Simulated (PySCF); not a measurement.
## Geometry relaxation of Ge$_{2}$PH$_{7}$

System: Ge$_{2}$PH$_{7}$, SMILES [PH2][GeH2][GeH3].
Method: PBE0-D3(BJ)/def2-SVP geometry optimisation, gas phase (PySCF 2.14.0).

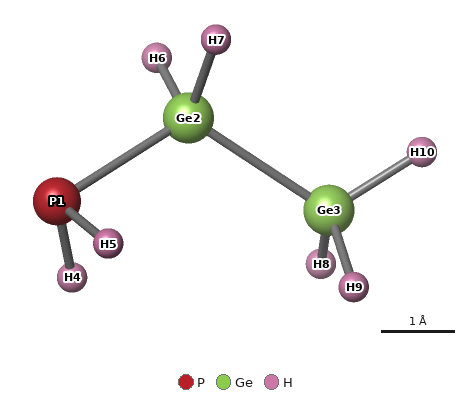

Figure 1. The structure as given in the input (ball-and-stick view, seen at a tilt; atoms are numbered from 1 in the order of the input). Sticks mark near contacts. Bond lengths as drawn: Ge–Ge 2.38 Å, Ge–H 1.50 to 1.52 Å, Ge–P 2.29 Å and H–P 1.37 Å.

Input file:
```
{"job": {"xc": "PBE0", "basis": "def2-SVP", "d3": "d3bj", "grid": 1, "shake": 0.01, "kind": "geom"}, "charge": 0, "multiplicity": 1}
P     -2.412760    -0.107970    -0.261650
Ge    -0.362720     0.899720    -0.358180
Ge     1.529050    -0.415120     0.255550
H     -1.918300    -1.302260    -0.719700
H     -2.272830    -0.457950     1.052280
H     -0.163110     1.460720    -1.755570
H     -0.392610     2.165050     0.480520
H      1.958810    -1.401130    -0.794770
H      1.300230    -1.236250     1.513040
H      2.784690     0.374260     0.567430
```

The first line tells a small driver script what to run in PySCF; the rest is the geometry in Å.

Launched with:
```bash
OMP_NUM_THREADS=1 python <driver script> task.json out
```

What the program printed:
```
step   0  E = -4498.27985186  max force = 0.028233
step   1  E = -4498.28680578  max force = 0.007228
step   2  E = -4498.28732725  max force = 0.001216
step   3  E = -4498.28737113  max force = 0.000314
step   4  E = -4498.28742269  max force = 0.001190
step   5  E = -4498.28747757  max force = 0.001354
step   6  E = -4498.28752487  max force = 0.000874
step   7  E = -4498.28755294  max force = 0.000489
step   8  E = -4498.28757522  max force = 0.000444
step   9  E = -4498.28759455  max force = 0.000544
step  10  E = -4498.28760587  max force = 0.000442
optimisation converged
```

Trajectory as extended XYZ (Å, eV, eV/Å), 11 frames, from step=0 to step=10:
```
10
Properties=species:S:1:pos:R:3:forces:R:3 step=0 energy=-122404.42947
P    -2.4128   -0.1080   -0.2616   -0.9016   1.3332  -0.9283
Ge   -0.3627    0.8997   -0.3582    0.2031   0.3685  -0.0793
Ge    1.5291   -0.4151    0.2555    0.2190  -0.1551   0.3504
H    -1.9183   -1.3023   -0.7197    0.3932  -1.2526  -0.4805
H    -2.2728   -0.4580    1.0523    0.1210  -0.4065   1.4518
H    -0.1631    1.4607   -1.7556    0.0466  -0.0365  -0.5075
H    -0.3926    2.1650    0.4805   -0.0827   0.2705   0.4409
H     1.9588   -1.4011   -0.7948    0.0028  -0.4365  -0.6304
H     1.3002   -1.2363    1.5130   -0.2902  -0.1963   0.3597
H     2.7847    0.3743    0.5674    0.2889   0.5115   0.0232
10
Properties=species:S:1:pos:R:3:forces:R:3 step=1 energy=-122404.61870
P    -2.4774   -0.1758   -0.3800    0.1624  -0.3616   0.2419
Ge   -0.4168    0.9205   -0.4627    0.0550   0.1809  -0.0531
Ge    1.4618   -0.4818    0.1928    0.1238  -0.0290  -0.0079
H    -1.9446   -1.4309   -0.8660   -0.1286   0.3017   0.1258
H    -2.3234   -0.5542    1.0100   -0.0156   0.0796  -0.3717
H    -0.2232    1.4426   -1.9145   -0.0159  -0.0930   0.1829
H    -0.5140    2.1668    0.4626   -0.0027  -0.1859  -0.1014
H     1.8149   -1.4872   -0.9362   -0.0779   0.1296   0.1415
H     1.1166   -1.2811    1.4742    0.0140   0.0864  -0.1262
H     2.7106    0.3927    0.4792   -0.1145  -0.1087  -0.0318
10
Properties=species:S:1:pos:R:3:forces:R:3 step=2 energy=-122404.63289
P    -2.4718   -0.1767   -0.3735    0.0418  -0.0625   0.0604
Ge   -0.4134    0.9200   -0.4602    0.0114   0.0086  -0.0106
Ge    1.4607   -0.4761    0.1914    0.0130   0.0256  -0.0028
H    -1.9460   -1.4162   -0.8628   -0.0282   0.0485   0.0064
H    -2.3041   -0.5612    0.9965   -0.0060   0.0104  -0.0598
H    -0.2228    1.4332   -1.9017    0.0064  -0.0103  -0.0115
H    -0.5117    2.1521    0.4614   -0.0184  -0.0034   0.0185
H     1.7921   -1.4794   -0.9286   -0.0178  -0.0083  -0.0087
H     1.1102   -1.2642    1.4666   -0.0108   0.0001   0.0132
H     2.7114    0.3801    0.4703    0.0085  -0.0088  -0.0052
10
Properties=species:S:1:pos:R:3:forces:R:3 step=3 energy=-122404.63408
P    -2.4678   -0.1767   -0.3668    0.0022   0.0117   0.0089
Ge   -0.4119    0.9232   -0.4589    0.0059   0.0110  -0.0083
Ge    1.4602   -0.4742    0.1904    0.0032   0.0088   0.0069
H    -1.9476   -1.4100   -0.8683   -0.0007  -0.0072  -0.0161
H    -2.2923   -0.5703    0.9957    0.0030  -0.0087   0.0127
H    -0.2237    1.4334   -1.9017    0.0033  -0.0019  -0.0067
H    -0.5127    2.1528    0.4659   -0.0152   0.0017   0.0095
H     1.7754   -1.4839   -0.9281   -0.0092  -0.0121  -0.0084
H     1.1062   -1.2550    1.4698   -0.0022   0.0022   0.0076
H     2.7188    0.3723    0.4614    0.0098  -0.0054  -0.0061
10
Properties=species:S:1:pos:R:3:forces:R:3 step=4 energy=-122404.63549
P    -2.4608   -0.1752   -0.3526   -0.0342   0.0612  -0.0294
Ge   -0.4097    0.9316   -0.4555    0.0053   0.0063   0.0000
Ge    1.4585   -0.4721    0.1883   -0.0119  -0.0100   0.0096
H    -1.9499   -1.3972   -0.8846    0.0201  -0.0414  -0.0264
H    -2.2672   -0.5915    0.9982    0.0129  -0.0245   0.0575
H    -0.2283    1.4378   -1.9006    0.0000   0.0086   0.0013
H    -0.5151    2.1572    0.4741   -0.0064   0.0058  -0.0041
H     1.7408   -1.4977   -0.9251   -0.0004  -0.0096  -0.0015
H     1.1022   -1.2356    1.4782    0.0074   0.0044   0.0015
H     2.7342    0.3543    0.4390    0.0073  -0.0008  -0.0087
10
Properties=species:S:1:pos:R:3:forces:R:3 step=5 energy=-122404.63698
P    -2.4522   -0.1719   -0.3303   -0.0523   0.0696  -0.0397
Ge   -0.4076    0.9446   -0.4491    0.0038  -0.0058   0.0081
Ge    1.4545   -0.4713    0.1846   -0.0242  -0.0212   0.0090
H    -1.9529   -1.3757   -0.9119    0.0270  -0.0441  -0.0237
H    -2.2277   -0.6273    1.0026    0.0180  -0.0294   0.0611
H    -0.2382    1.4481   -1.8966   -0.0010   0.0168   0.0078
H    -0.5161    2.1662    0.4855    0.0056   0.0089  -0.0140
H     1.6878   -1.5225   -0.9171    0.0060  -0.0053   0.0052
H     1.1025   -1.2053    1.4932    0.0138   0.0055  -0.0029
H     2.7546    0.3267    0.3984    0.0032   0.0048  -0.0109
10
Properties=species:S:1:pos:R:3:forces:R:3 step=6 energy=-122404.63827
P    -2.4441   -0.1671   -0.3006   -0.0449   0.0424  -0.0259
Ge   -0.4062    0.9602   -0.4386   -0.0043  -0.0187   0.0115
Ge    1.4480   -0.4728    0.1793   -0.0238  -0.0201   0.0069
H    -1.9586   -1.3436   -0.9491    0.0198  -0.0226  -0.0108
H    -2.1763   -0.6780    1.0055    0.0140  -0.0202   0.0316
H    -0.2538    1.4643   -1.8877    0.0011   0.0186   0.0098
H    -0.5119    2.1790    0.5000    0.0164   0.0080  -0.0158
H     1.6189   -1.5582   -0.9010    0.0086  -0.0010   0.0088
H     1.1130   -1.1643    1.5154    0.0143   0.0049  -0.0043
H     2.7757    0.2922    0.3363   -0.0013   0.0086  -0.0119
10
Properties=species:S:1:pos:R:3:forces:R:3 step=7 energy=-122404.63903
P    -2.4412   -0.1616   -0.2727   -0.0166   0.0049  -0.0068
Ge   -0.4064    0.9713   -0.4265   -0.0164  -0.0252   0.0083
Ge    1.4418   -0.4764    0.1740   -0.0096  -0.0091   0.0029
H    -1.9692   -1.3090   -0.9840    0.0052   0.0032   0.0045
H    -2.1332   -0.7277    1.0036    0.0023  -0.0026  -0.0025
H    -0.2699    1.4799   -1.8754    0.0047   0.0120   0.0068
H    -0.5008    2.1895    0.5138    0.0184   0.0039  -0.0077
H     1.5587   -1.5942   -0.8803    0.0069   0.0012   0.0075
H     1.1356   -1.1249    1.5381    0.0092   0.0035  -0.0023
H     2.7891    0.2646    0.2690   -0.0042   0.0083  -0.0108
10
Properties=species:S:1:pos:R:3:forces:R:3 step=8 energy=-122404.63964
P    -2.4456   -0.1561   -0.2558    0.0125  -0.0169   0.0041
Ge   -0.4082    0.9733   -0.4167   -0.0228  -0.0221   0.0043
Ge    1.4399   -0.4802    0.1700    0.0058   0.0030  -0.0031
H    -1.9833   -1.2843   -1.0050   -0.0068   0.0164   0.0126
H    -2.1164   -0.7583    0.9999   -0.0071   0.0107  -0.0194
H    -0.2804    1.4881   -1.8642    0.0063   0.0022   0.0014
H    -0.4869    2.1925    0.5237    0.0114  -0.0015   0.0030
H     1.5290   -1.6188   -0.8640    0.0017   0.0000   0.0037
H     1.1634   -1.0998    1.5534    0.0034   0.0024   0.0006
H     2.7930    0.2552    0.2181   -0.0045   0.0058  -0.0071
10
Properties=species:S:1:pos:R:3:forces:R:3 step=9 energy=-122404.64016
P    -2.4546   -0.1499   -0.2452    0.0280  -0.0191   0.0066
Ge   -0.4112    0.9687   -0.4080   -0.0193  -0.0116   0.0005
Ge    1.4422   -0.4831    0.1659    0.0149   0.0106  -0.0084
H    -2.0016   -1.2669   -1.0169   -0.0122   0.0155   0.0122
H    -2.1178   -0.7758    0.9970   -0.0099   0.0142  -0.0187
H    -0.2873    1.4899   -1.8536    0.0051  -0.0054  -0.0033
H    -0.4723    2.1886    0.5330    0.0001  -0.0061   0.0108
H     1.5190   -1.6363   -0.8525   -0.0039  -0.0021   0.0004
H     1.1956   -1.0824    1.5635   -0.0002   0.0013   0.0028
H     2.7927    0.2588    0.1762   -0.0025   0.0027  -0.0030
10
Properties=species:S:1:pos:R:3:forces:R:3 step=10 energy=-122404.64047
P    -2.4628   -0.1447   -0.2366    0.0227  -0.0079   0.0026
Ge   -0.4141    0.9625   -0.4006   -0.0080  -0.0017  -0.0027
Ge    1.4472   -0.4840    0.1609    0.0134   0.0101  -0.0093
H    -2.0209   -1.2551   -1.0229   -0.0094   0.0055   0.0070
H    -2.1244   -0.7863    0.9962   -0.0067   0.0086  -0.0064
H    -0.2924    1.4880   -1.8451    0.0017  -0.0064  -0.0037
H    -0.4624    2.1811    0.5429   -0.0078  -0.0067   0.0116
H     1.5152   -1.6484   -0.8451   -0.0055  -0.0024  -0.0011
H     1.2262   -1.0678    1.5692   -0.0002   0.0006   0.0031
H     2.7931    0.2662    0.1405   -0.0002   0.0004  -0.0011
```

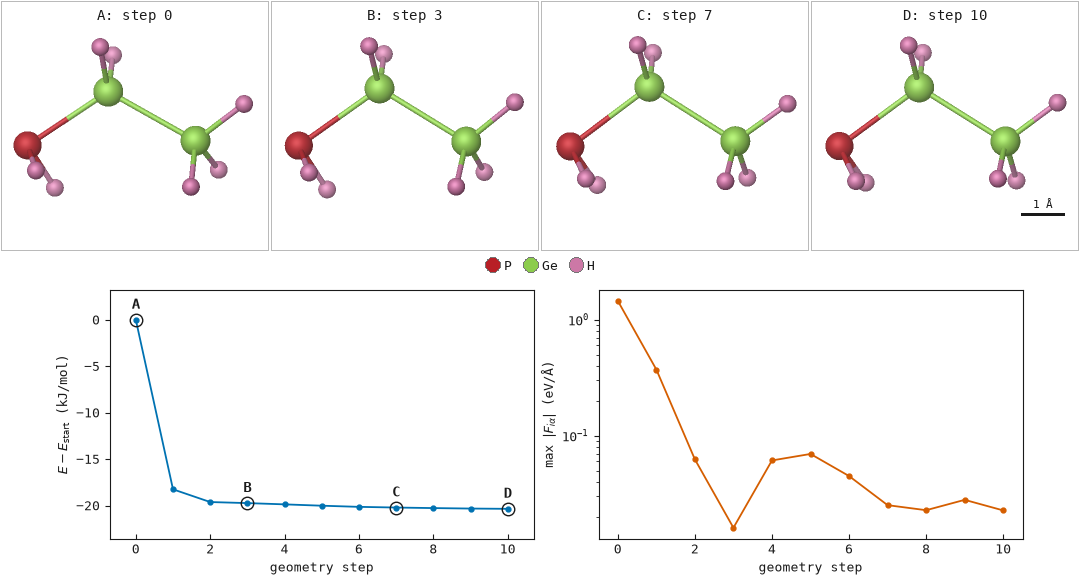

Figure 2. Frames of the relaxation (ball-and-stick view, seen at a tilt) above the curves, on which the letters mark them (steps are counted from 0).

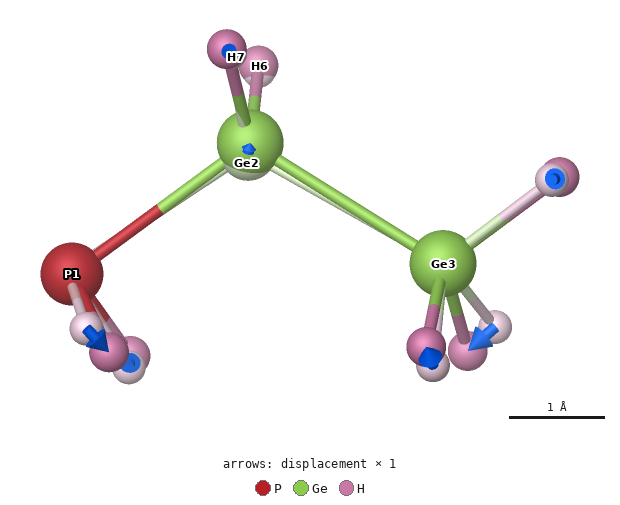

Figure 3. Start (faint) and end (solid) with the displacements as blue arrows, at true length (ball-and-stick view, seen at a tilt). The two geometries are laid on each other by the best rigid fit. The atom that moves furthest after the best rigid fit is H8 (0.39 Å). Largest moves by element: H 0.39 Å, Ge 0.11 Å, P 0.06 Å. Among the contacts that change: P1–H4 1.371 → 1.431 Å, P1–Ge2 2.286 → 2.335 Å, Ge2–Ge3 2.384 → 2.423 Å, Ge3–H8 1.503 → 1.540 Å. Among the angles that change: H6–Ge2–H7 101.7° → 107.8°, P1–Ge2–Ge3 117.2° → 112.0°, Ge2–Ge3–H8 114.1° → 109.5°. After 10 geometry steps the energy has fallen by 20.4 kJ/mol. The largest force component goes from 1.5 to 0.023 eV/Å. (Atoms are counted from 1 in the order of the input.)

Key numbers:

| quantity | value |
| --- | --- |
| outcome | converged |
| total energy | −4498.287606 hartree |
| dipole moment | 0.80 D |
| point group | C1 |
| hardware | 1 CPU thread, shared host |
| wall time | 67 s |
| peak memory | 0.5 GiB |

Hardware: one thread of Arm Neoverse V1. The machine was shared with other jobs.
